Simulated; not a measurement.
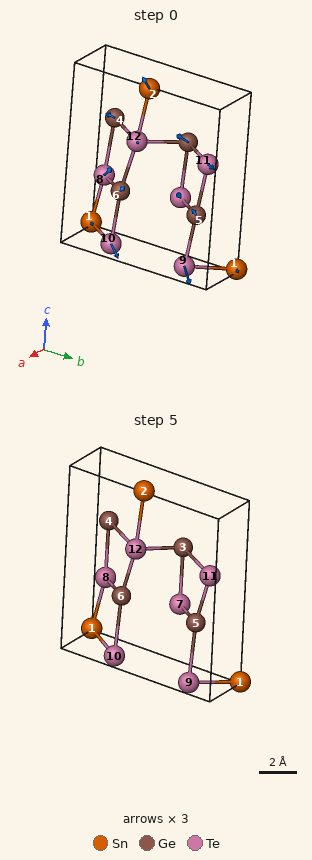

The structure of a crystal of SnGe$_{2}$Te$_{3}$ (a generated structure, set up in P1) (coarse preliminary run) before (top) and after (bottom) a relaxation, at one scale. The blue arrows give the displacements (the part carried along by the change of the cell is left out), 3 times their true length.

A ball-and-stick model of the cell of the calculation, reduced to other axes, seen slightly off an axis. Lengths and directions refer to the drawn axes.

Computed with DFT PBE, scalar-relativistic, plane waves, PAW. Settings: plane-wave cutoff 420 eV; k-point mesh 6 × 4 × 6; occupations gaussian; smearing width 0.2 eV; no spin polarisation; cell and atoms relaxed; force threshold 0.025 eV/Å; at most 60 steps.

**What changed between the two?**

The run was cut off at its time limit before the relaxation converged, so the last structure is only a point on the way. The energy falls by 90.1 meV per atom in 5 geometry steps. The largest force component goes from 1.7 to 0.014 eV/Å. The pressure goes from 1.07 to −0.01 GPa. The largest move relative to the cell is that of Te9, 0.42 Å along [−3 0 −2]. Largest moves by element: Te 0.42 Å, Ge 0.39 Å, Sn 0.32 Å. The drawn cell changes as follows: a 4.317 → 4.322 Å (+0.1 %), b 8.737 → 9.012 Å (+3.2 %), c 9.817 → 9.942 Å (+1.3 %), α 101.8° → 105.5°, β 101.4° → 102.5°, γ 90.8° → 90.0°; the volume changes by +2.5 %. Among the contacts that change: Ge3–Te11 2.882 → 3.404 Å, Ge5–Te9 2.981 → 3.428 Å, Sn2–Te9 2.795 → 3.217 Å, Ge5–Te8 3.027 → 3.408 Å. Among the angles between lasting bonds that change: Te9–Sn2–Te12 99.1° → 81.8°, Te9–Sn2–Te12 95.5° → 81.8°, Sn2–Te10–Ge4 85.0° → 97.1°. The space group (tolerance 0.01 Å) goes from P1 (No. 1) to Cm (No. 8).

The PBE cell relaxation behind this (12 atoms in its input) was stopped at its time limit after 9.7 min of wall time on 4 threads of Arm Neoverse V2, with a peak memory of 2.4 GiB. Launch command: `dft run input.yaml --threads 4 --pin off --max-ram 8192MiB --backend cpu --events-out ev --progress --plain --runs-dir out`. The host was shared, and the program was a development build.
